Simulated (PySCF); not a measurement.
## Run report: Rf⁸⁸⁺, atomic calculation

System: Rf⁸⁸⁺, configuration 1s2 2s2 2p6 3s2 3p4, multiplicity 3.
Method: unrestricted PBE0, even-tempered 16s10p4d4f, non-relativistic, point nucleus (PySCF).

### Input
```python
from pyscf import gto, scf, dft, mp, cc
mol = gto.M(atom="Rf 0 0 0", charge=88, spin=2, symmetry="D2h",
            basis=gto.etbs([(0, 16, 34, 2.5), (1, 10, 44, 2.5), (2, 4, 170, 2.7), (3, 4, 260, 2.7)]))
mf = dft.UKS(mol, xc="PBE0")
mf.irrep_nelec = {'Ag': (3, 3), 'B1u': (2, 1), 'B2u': (2, 2), 'B3u': (2, 1)}
mf.kernel()
```

The script is an equivalent of what the driver set up; the driver started from orbitals of its own, so the log can be shorter than this script's would be, and it computed the properties (radii, ⟨L²⟩, response) afterwards. It held the occupations shell by shell, which the script's counts by irreducible representation don't always enforce.

Hardware: 1 CPU thread, shared host.

### The program's output (extracts)
```
damping factor = 0
level_shift factor = 0
DIIS = <class 'pyscf.scf.diis.CDIIS'>
diis_start_cycle = 1
diis_space = 10
diis_damp = 0
SCF conv_tol = 1e-09
SCF conv_tol_grad = None
number electrons alpha = 9  beta = 7
XC functionals = PBE0
    C. Adamo and V. Barone.,  J. Chem. Phys. 110, 6158 (1999)
    M. Ernzerhof and G. E. Scuseria.,  J. Chem. Phys. 110, 5029 (1999)
cycle= 1 E= -23693.5654846095  delta_E= -0.00994  |g|= 0.0315  |ddm|= 0.0223
cycle= 2 E= -23693.565494953  delta_E= -1.03e-05  |g|= 0.00152  |ddm|= 0.00092
cycle= 3 E= -23693.5654949816  delta_E= -2.86e-08  |g|= 1.79e-05  |ddm|= 4.96e-05
cycle= 4 E= -23693.5654949816  delta_E= -1.09e-11  |g|= 1.06e-07  |ddm|= 5.74e-07
converged SCF energy = -23693.5654949816  <S^2> = 2.0001442  2S+1 = 3.0000962
```

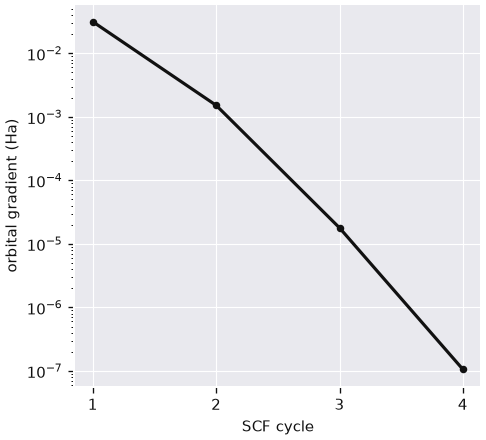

**Figure 1.** Convergence: orbital gradient against the SCF cycle. The residual falls at every step. It goes from 0.032 to 1.1×10⁻⁷ in 4 steps.

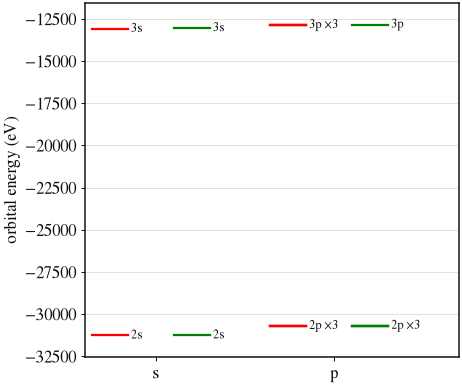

**Figure 2.** Orbital energies of the mean field, from the top down to −31.27 keV, by angular momentum, α spin at the left of each column and β at the right; ×n counts the orbitals under one label. The highest filled orbital is 3p β at −12.84 keV, the lowest empty one p β at −12.79 keV.

### Results in brief

- outcome: converged
- total energy: −23693.5655 hartree
- kinetic energy: 23695.3135 hartree
- ⟨S²⟩: 2.000
- ⟨L²⟩: 2.00
- SCF iterations: 4
- CPU time: 0.72 s (integrals apart)

### Remarks

Relativity is left out, which matters for an atom this heavy.
